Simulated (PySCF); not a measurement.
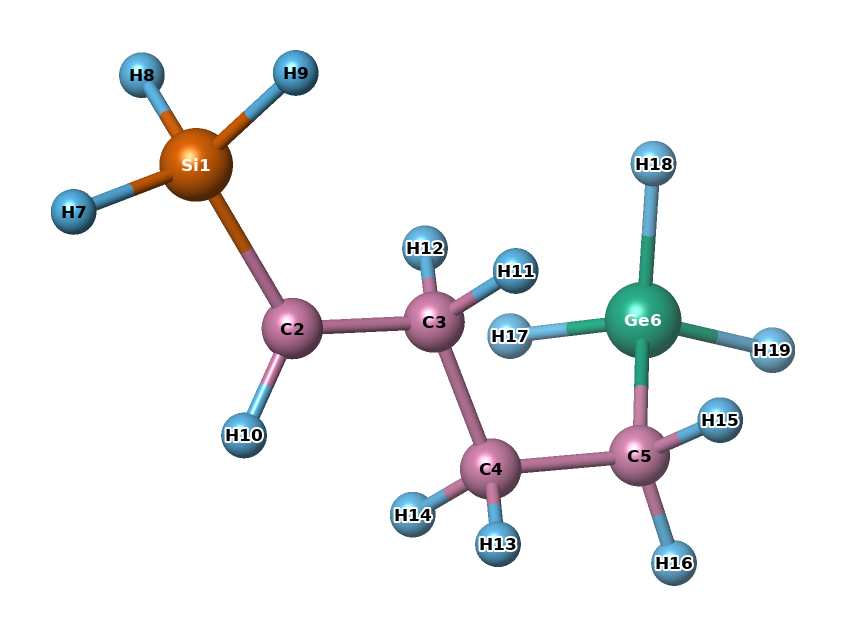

State: neutral, doublet. Computed geometry: GFN2-xTB optimisation. No frequency run is at hand to confirm it as a minimum. Properties computed with UKS B3LYP, def2-TZVP-core on Ge, pcH-1 on C H Si, non-relativistic (PySCF 2.14.0).

Give the isotropic hyperfine couplings (Fermi-contact term alone) of Si1, C2, C3, C4, C5, H7, H8, H9, H10, H11, H12, H13, H14, H15, H16, H17, H18, H19.

| atom | isotope | a_iso (MHz) |
| --- | --- | --- |
| Si1 | 29Si | 47.1 |
| C2 | 13C | 80.7 |
| C3 | 13C | −30.1 |
| C4 | 13C | 0.6 |
| C5 | 13C | −1.4 |
| H7 | 1H | 1.2 |
| H8 | 1H | 74.1 |
| H9 | 1H | 45.0 |
| H10 | 1H | −58.2 |
| H11 | 1H | 109.0 |
| H12 | 1H | 111.0 |
| H13 | 1H | −1.4 |
| H14 | 1H | −1.5 |
| H15 | 1H | 1.4 |
| H16 | 1H | −0.4 |
| H17 | 1H | 0.4 |
| H18 | 1H | 0.9 |
| H19 | 1H | 2.4 |

The geometry is semi-empirical. Around Ge, Si such bond lengths and angles can be off by a tenth of an ångström or more and by several degrees, and values that hang on the shape move with them.

Timing: the PySCF run behind this (19 atoms in its input) took 4.6 min (wall time) on one thread of Arm Neoverse V2, with a peak memory of 1.5 GiB. The host was shared with other jobs.
